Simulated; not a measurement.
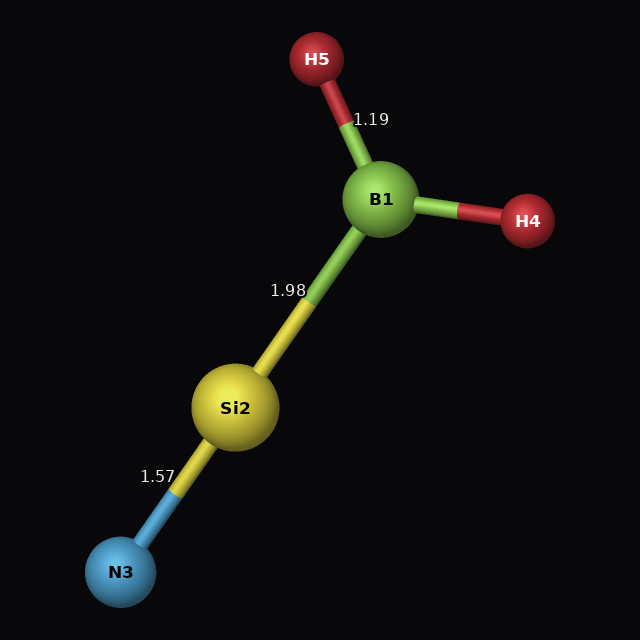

Bond lengths are marked in Å; every bond is drawn as one stick. The computed structure is the end point of a PBE0-D4/def2-TZVP optimisation. No frequency run is at hand to confirm it as a minimum.

Question: Assign a bond order to each marked bond.

Answer: B1–Si2 single; B1–H5 single; Si2–N3 triple.

Question: Give the structure as SMILES.

Answer: B[Si]#N

The PBE0-D4/def2-TZVP relaxation behind this (5 atoms in its input) took 6.5 s of wall time on 2 threads of Arm Neoverse V2. The host was shared, so the time is rough. The program was a development build.
